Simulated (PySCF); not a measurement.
C₆H₁₀FNSi₂

The calculation's input:

```
{"job": {"kind": "nmr", "xc": "PBE0", "basis": "pcSseg-1"}, "charge": 0, "multiplicity": 1}
C      2.543374    -0.447982     0.875749
Si     2.496849     0.394862    -0.826883
Si     0.397007     0.128732    -1.759192
F      0.051920     1.454037    -2.629371
C     -0.969628     0.034109    -0.455160
C     -1.158683    -1.113598     0.311979
C     -2.140005    -1.124756     1.288174
N     -2.922137    -0.089323     1.545374
C     -2.751532     1.004671     0.822764
C     -1.798891     1.117256    -0.176803
H      3.515532    -0.328994     1.343964
H      1.801983    -0.028897     1.551236
H      2.349016    -1.514248     0.797946
H      3.532003    -0.215825    -1.675798
H      2.873658     1.805153    -0.649164
H      0.149828    -0.935192    -2.733172
H     -0.548754    -1.989325     0.144084
H     -2.312265    -2.001941     1.899418
H     -3.412354     1.828752     1.061125
H     -1.702069     2.033186    -0.739309
```

Launched as:

```sh
OMP_NUM_THREADS=1 python probes_run.py task.json out
```

Geometry: GFN2-xTB.

Computed with PBE0/pcSseg-1, SCF density, gas phase, non-relativistic (PySCF).

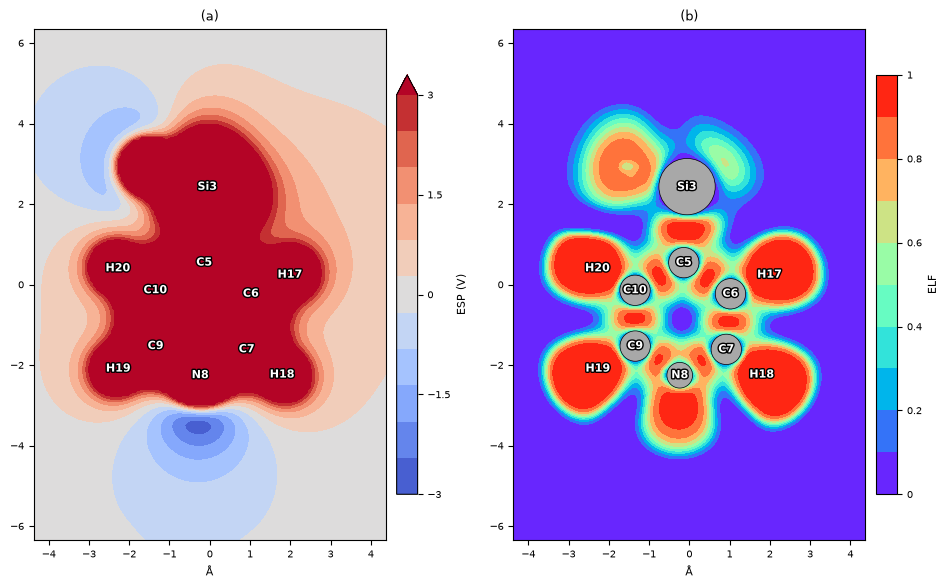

Figure 1. (a) molecular electrostatic potential; (b) ELF on the plane of atoms C10, C9 and H19. Grey discs cover the atomic cores in the ELF map.

Q: What do the fields say about this system?

A: The plane passes through Si, C, N and H nuclei.
C–N (1.32 Å): the ELF peaks at about 0.90 between the atoms; localised, covalent bonding.
C–C (1.38 Å): the ELF peaks at about 0.95 between the atoms (localised, covalent bonding).
C–Si (1.89 Å): the ELF peaks at about 1 between the atoms; localised, covalent bonding.
C–H (1.08 Å): the ELF climbs to about 1 towards the hydrogen, as it does in any bond to H; a covalent bond by its length.
The ELF also peaks beside N8 and F4, away from the bonds: lone-pair regions.
In this plane, outside the dense part of the molecule, the potential is most negative (−2.7 V) near N8.

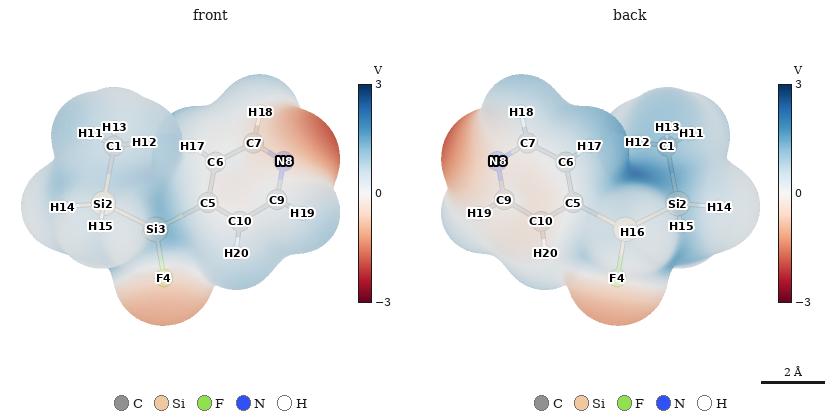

Figure 2. The electrostatic potential painted on the density surface at 0.002 e/bohr³, seen from the front and from behind; red is negative and blue positive.

Q: Describe the electrostatic potential map.

A: The most negative region (about −1.7 V) lies over N8, the most positive (about +2.0 V) over Si3. N8 is a likely acceptor of a hydrogen bond.

Q: How polar is the molecule by this calculation?

A: Its dipole moment is 2.37 D.

Cost: the PBE0/pcSseg-1 NMR shielding run behind this (20 atoms in its input) took 1.9 min on one thread of Arm Neoverse N1, with a peak memory of 1.1 GiB. The host was shared with other jobs, which can slow a run.
